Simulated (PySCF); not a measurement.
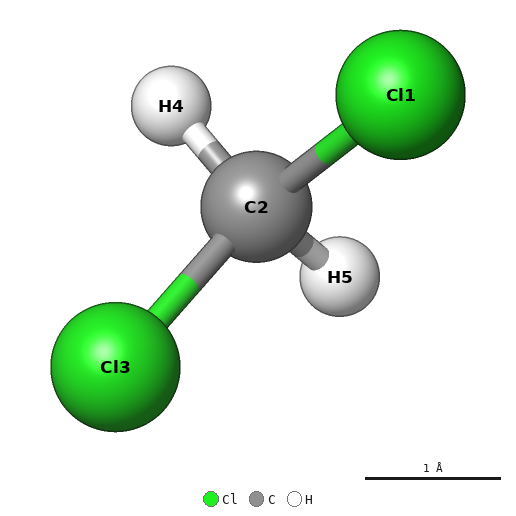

The atoms are numbered. The computed structure is the end point of a PBE0-D3(BJ)/def2-SVP optimisation. No frequency run is at hand to confirm it as a minimum.

Question: Describe the coordination of atom 2.

Answer: C2 has 4 neighbours (Cl1 at 1.77, Cl3 at 1.77, H4 at 1.10, H5 at 1.10 Å); the arrangement is tetrahedral.

The PBE0-D3(BJ)/def2-SVP geometry optimisation behind this (5 atoms in its input) took 4.9 s of wall time on one thread of Arm Neoverse V1, with a peak memory of 0.28 GiB. The host was shared, so the time is rough.
